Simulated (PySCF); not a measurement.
# C₅H₄NO₃S−: a tour of settings, part 2 of 2

PySCF 2.14.0. Atoms count from 0.

### 5 Shielding tensors: PBE0/pcSseg-0

The job: settings as JSON, then the geometry in Å.

```
{"job": {"kind": "nmr", "xc": "PBE0", "basis": "pcSseg-0", "pop": true}, "charge": -1, "multiplicity": 1}
O      2.708278    -1.019238    -1.331862
S      2.418494    -0.315583    -0.088871
O      2.792949    -1.025988     1.127442
O      2.826851     1.089817    -0.099269
C      0.591433    -0.220293    -0.024518
C      0.018896     1.043290     0.002020
C     -1.358471     1.152716     0.051651
C     -2.110952    -0.014730     0.072957
C     -1.436872    -1.225163     0.044369
N     -0.118201    -1.331457    -0.003365
H      0.683916     1.891416    -0.017549
H     -1.844098     2.121339     0.073625
H     -3.191627     0.016890     0.110912
H     -1.981272    -2.163488     0.060291
```

Method: GIAO PBE0/pcSseg-0 NMR shielding, non-relativistic, gas phase.

The log of the run:

```text
coarse grid: 13856 points
cycle   1  E = -868.8002932941  dE =  2.884e+00  |g| = 1.354e+00  |ddm| = 5.057e+00
cycle   2  E = -866.2444338443  dE =  2.556e+00  |g| = 3.155e+00  |ddm| = 6.529e+00
cycle   3  E = -869.0291439560  dE = -2.785e+00  |g| = 6.849e-01  |ddm| = 5.348e+00
cycle   4  E = -869.1641132104  dE = -1.350e-01  |g| = 1.541e-01  |ddm| = 1.147e+00
cycle   5  E = -869.1681426536  dE = -4.029e-03  |g| = 1.414e-01  |ddm| = 5.361e-01
cycle   6  E = -869.1719695333  dE = -3.827e-03  |g| = 2.107e-02  |ddm| = 1.956e-01
cycle   7  E = -869.1720156953  dE = -4.616e-05  |g| = 1.531e-02  |ddm| = 4.529e-02
cycle   8  E = -869.1720633733  dE = -4.768e-05  |g| = 2.093e-03  |ddm| = 1.915e-02
cycle   9  E = -869.1720639864  dE = -6.132e-07  |g| = 1.424e-03  |ddm| = 4.355e-03
final grid: 133896 points
cycle  10  E = -869.1265771127  dE = -3.217e-05  |g| = 6.338e-03  |ddm| = 3.444e-02
cycle  11  E = -869.1265672287  dE =  9.884e-06  |g| = 8.947e-03  |ddm| = 2.299e-02
cycle  12  E = -869.1265865128  dE = -1.928e-05  |g| = 1.842e-03  |ddm| = 1.490e-02
cycle  13  E = -869.1265873703  dE = -8.574e-07  |g| = 2.111e-04  |ddm| = 2.562e-03
cycle  14  E = -869.1265873766  dE = -6.325e-09  |g| = 1.449e-04  |ddm| = 4.561e-04
cycle  15  E = -869.1265873805  dE = -3.876e-09  |g| = 3.210e-05  |ddm| = 2.175e-04
cycle  16  E = -869.1265873807  dE = -2.144e-10  |g| = 9.863e-06  |ddm| = 5.549e-05
converged SCF energy = -869.1265873807

GIAO shielding tensors (ppm)
atom      isotropic    diamagn.    paramagn.     s11        s22        s33       span
  0 O      111.892     402.421    -290.530     83.190    108.327    144.158     60.967
  1 S      172.734    1036.008    -863.274     50.620    213.065    254.516    203.896
  2 O      111.519     402.452    -290.933     82.959    107.447    144.150     61.191
  3 O      138.038     408.138    -270.100    103.520    128.695    181.898     78.377
  4 C        4.700     262.813    -258.112    -84.085    -26.998    125.184    209.269
  5 C       65.485     257.495    -192.010    -38.102     37.877    196.680    234.782
  6 C       53.885     260.292    -206.407    -60.903     32.172    190.387    251.290
  7 C       67.056     263.286    -196.230    -46.706     59.357    188.518    235.224
  8 C       36.088     251.501    -215.413    -77.570     33.082    152.752    230.322
  9 N     -115.064     337.475    -452.539   -517.570   -143.653    316.030    833.600
 10 H       24.889      29.623      -4.734     20.559     23.278     30.832     10.273
 11 H       25.909      29.801      -3.892     23.475     26.399     27.852      4.377
 12 H       26.556      29.655      -3.098     24.965     26.590     28.114      3.149
 13 H       24.306      29.269      -4.963     20.913     24.840     27.164      6.251
```

It took 14 s on 1 thread of Arm Neoverse V2, shared host; peak memory 0.63 GiB.

Key values: δ C4 191.1, C8 159.7, C6 141.9, C5 130.3, H13 8.99, H10 8.40 ppm.

### 6 Nuclear shieldings: PBE0/pcSseg-1

Same as in step 5 but for these lines:

```diff
@@ -1,2 +1,2 @@
-{"job": {"kind": "nmr", "xc": "PBE0", "basis": "pcSseg-0", "pop": true}, "charge": -1, "multiplicity": 1}
+{"job": {"kind": "nmr", "xc": "PBE0", "basis": "pcSseg-1", "pop": true}, "charge": -1, "multiplicity": 1}
 O      2.708278    -1.019238    -1.331862
```

With the program's defaults for keys left out, this is: GIAO PBE0/pcSseg-1 NMR shielding, non-relativistic, gas phase.

The log of the run:

```text
coarse grid: 13856 points
cycle   1  E = -870.4227623247  dE =  2.630e+00  |g| = 1.323e+00  |ddm| = 4.127e+00
cycle   2  E = -868.3195392047  dE =  2.103e+00  |g| = 2.913e+00  |ddm| = 4.245e+00
cycle   3  E = -870.6144720251  dE = -2.295e+00  |g| = 6.726e-01  |ddm| = 3.871e+00
cycle   4  E = -870.7325413631  dE = -1.181e-01  |g| = 1.891e-01  |ddm| = 7.549e-01
cycle   5  E = -870.7413069857  dE = -8.766e-03  |g| = 8.685e-02  |ddm| = 3.515e-01
cycle   6  E = -870.7426924624  dE = -1.385e-03  |g| = 2.993e-02  |ddm| = 9.301e-02
cycle   7  E = -870.7428705879  dE = -1.781e-04  |g| = 9.023e-03  |ddm| = 3.795e-02
cycle   8  E = -870.7428867197  dE = -1.613e-05  |g| = 4.229e-03  |ddm| = 1.320e-02
cycle   9  E = -870.7428915230  dE = -4.803e-06  |g| = 7.946e-04  |ddm| = 4.294e-03
final grid: 133896 points
cycle  10  E = -870.8328332785  dE = -3.138e-05  |g| = 1.074e-02  |ddm| = 4.154e-02
cycle  11  E = -870.8328119250  dE =  2.135e-05  |g| = 1.496e-02  |ddm| = 2.650e-02
cycle  12  E = -870.8328562412  dE = -4.432e-05  |g| = 2.084e-03  |ddm| = 1.556e-02
cycle  13  E = -870.8328570825  dE = -8.412e-07  |g| = 3.961e-04  |ddm| = 1.969e-03
cycle  14  E = -870.8328571144  dE = -3.189e-08  |g| = 1.817e-04  |ddm| = 5.454e-04
cycle  15  E = -870.8328571224  dE = -8.042e-09  |g| = 3.395e-05  |ddm| = 1.868e-04
cycle  16  E = -870.8328571226  dE = -2.206e-10  |g| = 1.348e-05  |ddm| = 3.976e-05
converged SCF energy = -870.8328571226

GIAO shielding tensors (ppm)
atom      isotropic    diamagn.    paramagn.     s11        s22        s33       span
  0 O      107.069     399.405    -292.336     87.691    101.405    132.112     44.421
  1 S      194.839    1047.471    -852.632     46.126    259.630    278.759    232.634
  2 O      106.680     399.431    -292.751     87.437    101.230    131.373     43.935
  3 O      125.030     404.479    -279.449     94.005     98.335    182.750     88.745
  4 C        5.268     263.867    -258.599    -82.406    -27.720    125.930    208.337
  5 C       60.205     257.325    -197.120    -41.407     42.196    179.825    221.232
  6 C       48.735     254.172    -205.437    -64.947     35.276    175.876    240.823
  7 C       64.470     259.286    -194.816    -46.905     65.283    175.034    221.939
  8 C       34.750     251.190    -216.440    -73.883     36.954    141.180    215.063
  9 N      -88.205     333.260    -421.465   -414.413   -147.200    296.999    711.412
 10 H       23.138      34.858     -11.720     18.093     20.950     30.372     12.280
 11 H       24.235      32.269      -8.034     21.079     24.331     27.295      6.216
 12 H       25.084      32.044      -6.960     22.772     24.699     27.781      5.009
 13 H       23.162      31.167      -8.006     19.040     23.485     26.960      7.919
```

Run time: 36 s. Hardware: 1 thread of Arm Neoverse V2, shared host; peak memory 1 GiB.

This run: δ C4 181.7, C8 152.2, C6 138.2, C5 126.7, H10 8.58, H13 8.56 ppm.

### 7 Comparing the runs: NMR shifts

Shifts (ppm) of some atoms, chosen among heavy atoms and hydrogens apart, means over like atoms, with basis size and wall time:

| run | C4 | C8 | C7 | H13 | H11 | O0 | N9 | functions | time |
| --- | --- | --- | --- | --- | --- | --- | --- | --- | --- |
| WP04/ANO-RCC-VDZP | 177.3 | 144.7 | 114.9 | 8.45 | 7.27 | 207.7 | 335.3 | 164 | 53 s |
| PBE0/pcSseg-0 | 191.1 | 159.7 | 128.8 | 8.99 | 7.38 | 220.1 | 384.2 | 102 | 14 s |
| PBE0/pcSseg-1 | 181.7 | 152.2 | 122.5 | 8.56 | 7.48 | 223.2 | 355.9 | 197 | 36 s |

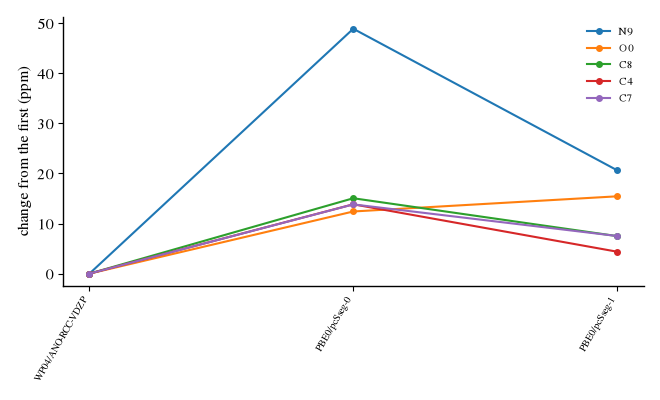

How five of the tabulated atoms move from run to run.

### 8 Summary of results

The summary covers parts 1 to 2.

```
                                                                   quantity                                            value
                                 13C shifts against TMS (WP04/ANO-RCC-VDZP)            177.3, 144.7, 129.8, 119.9, 114.9 ppm
                                  1H shifts against TMS (WP04/ANO-RCC-VDZP)                       8.59, 8.45, 7.27, 6.61 ppm
17O shifts against H2O (WP04/ANO-RCC-VDZP, means over atoms taken as alike)                                        207.7 ppm
                                 15N shifts against NH3 (WP04/ANO-RCC-VDZP)                                        335.3 ppm
                                        shieldings of S (WP04/ANO-RCC-VDZP)                                     S1 257.6 ppm
                              largest coupling of the table (PBE0/def2-SVP)                         1J(C,H) C5–H10, 233.8 Hz
                                                   range of the shift of N9                               335.3 to 384.2 ppm
                                              property runs in this session  5, of which 0 failed and 1 gave unsound results
```

**Reading.** Single values in the summary come from the first sound run of each kind (WP04/ANO-RCC-VDZP; PBE0/def2-SVP), which need not be the best level. At WP04/ANO-RCC-VDZP: Shielding is most anisotropic at N9 (span 661 ppm, paramagnetic term -410 ppm). NICS(1)zz of -27 ppm above the planar ring from C4 marks a diatropic (aromatic) ring current. Of the pairs tabulated at PBE0/def2-SVP, C5–H10 couples most strongly (233.8 Hz; Fermi contact 233.0 Hz). Couplings across rotatable bonds belong to this one conformer; where others are populated, the observed values are averages. Among the atoms with a shift in every run: Across the 3 runs the shift of N9 moves most, between 335.3 (WP04/ANO-RCC-VDZP) and 384.2 ppm (PBE0/pcSseg-0). Couplings from bases without tight functions are rough.
